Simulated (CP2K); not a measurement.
Consider chlorooxirane at its PBE geometry (Å).

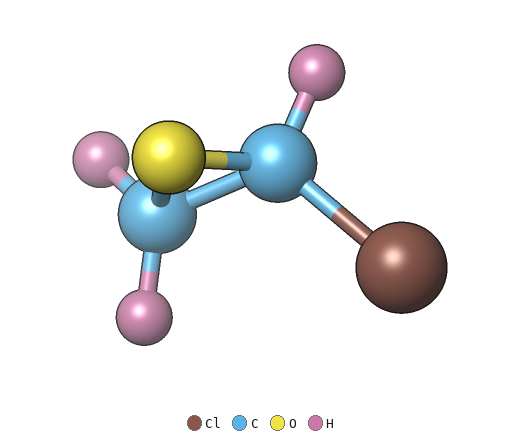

The molecule (chlorine brown, carbon blue, oxygen yellow, hydrogen pink).

```xyz
7

Cl    1.8216   -1.1099   -0.1453
C     0.6385    0.2072    0.0237
C    -0.7963   -0.0701   -0.1030
O    -0.1608    0.2102    1.1887
H     1.0846    1.1599   -0.2655
H    -1.4740    0.7087   -0.4615
H    -1.1135   -1.1061   -0.2370
```

Method: CP2K XAS_TDP, all-electron GAPW, PBEh(45%), aug-pc-1, TDA, no relativity.

Question: Predict the bright core excitations at the C K edge.

Leading lines: C2 284.86 eV and C3 284.13 eV. The leading line of an atom is its first one with 35 % of the strongest within 2.5 eV of its lowest line over the strength cut. 

The first six lines of each atom with a strength over 0.0015:

| atom | energy (eV) | states | strength, one atom |
| --- | --- | --- | --- |
| C2 (bonded to C, Cl, O and H) | 284.86 | 1 | 0.0594 |
|  | 286.21 | 1 | 0.0562 |
|  | 286.97 | 1 | 0.0166 |
|  | 287.38 | 1 | 0.0089 |
|  | 289.21 | 1 | 0.0093 |
|  | 289.37 | 1 | 0.0029 |
| C3 (bonded to C, O and 2 H) | 284.13 | 1 | 0.0524 |
|  | 285.55 | 1 | 0.0108 |
|  | 285.87 | 1 | 0.0196 |
|  | 286.24 | 1 | 0.0085 |
|  | 286.61 | 1 | 0.0130 |
|  | 286.95 | 1 | 0.0027 |

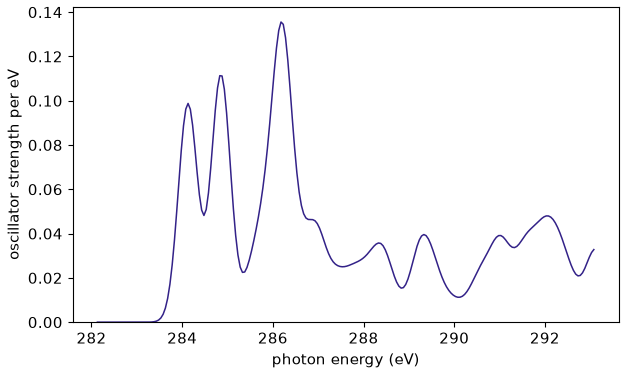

All atoms added, broadened by 0.5 eV.

Lines are vertical, at one geometry, with no vibrational structure. Without a correction of the core level, line positions, and the gaps between valence and Rydberg lines, follow the share of exact exchange. At this level such K lines come out 3 to 6 eV under measured ones. These values hold no scalar relativity, about 0.1 eV for C 1s. Rydberg lines, and the discretised continuum above threshold, depend on the basis and the box.

Cost of the run (CP2K, core-level spectrum, PBEh(45%), all-electron, C2H3ClO, 7 atoms, basis aug-pc-1): 38 s of wall time on 2 threads of Arm Neoverse V2, shared host.

[Banner, clock and machine lines of the logs are left out without a mark of their own.]

[Logs are printed without paths, hosts, clocks, repeated set-up lines and the standing remarks that a program may print on its own settings, such as how far it seeks lower states.]

[Hosts, paths, dates, database ids (printed as entryN), source tags and the programs' standing remarks are cut or masked in the printed files.]
